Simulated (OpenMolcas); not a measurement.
How methods differ on [CF3]− (SMILES F[C-](F)F)

The species is [CF3]− (4 atoms), meant as a singlet with charge -1. SMILES: `F[C-](F)F`. The coordinates come from a PBE0-D4/def2-TZVPD relaxation.

Each level gives the HOMO–LUMO gap (eV). The values are calculated.

| level | kind | program | value (eV) |
| --- | --- | --- | --- |
| BLYP/cc-pVTZ | GGA | OpenMolcas | 6.88 |
| PBE/cc-pVTZ | GGA | OpenMolcas | 6.89 |
| revPBE/cc-pVTZ | GGA | OpenMolcas | 6.97 |
| M06-L/cc-pVTZ | meta-GGA | OpenMolcas | 7.79 |
| TPSS/cc-pVTZ | meta-GGA | OpenMolcas | 7.35 |
| r2SCAN/cc-pVTZ | meta-GGA | OpenMolcas | 7.73 |
| M06-2X/cc-pVTZ | hybrid meta-GGA | OpenMolcas | 12.04 |
| PBE0/cc-pVTZ | global hybrid | OpenMolcas | 9.63 |

Where it was recorded, the anion's HOMO is positive in BLYP/cc-pVTZ, PBE/cc-pVTZ, revPBE/cc-pVTZ, M06-L/cc-pVTZ, TPSS/cc-pVTZ, r2SCAN/cc-pVTZ, PBE0/cc-pVTZ: a fault of the level (basis or self-interaction), which says nothing on whether the real anion is bound. Sets without diffuse functions describe the anion poorly. The values span 6.88 to 12.04 eV. Orbital gaps aren't excitation energies; they tend to grow with the share of exact exchange.

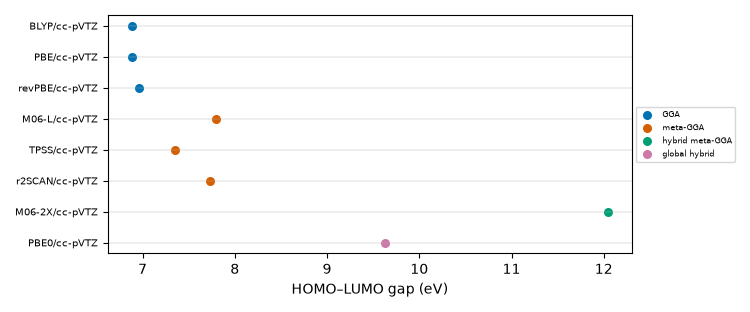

The values of the table, level by level.

Cost: 8 timed runs behind this (inputs of 4 atoms) took 43 to 62 s of wall time each (median 50 s), on one thread of Arm Neoverse V1. Launch command of the longest: `pymolcas test.inp > test.log`. The hosts were shared, so the times are rough.
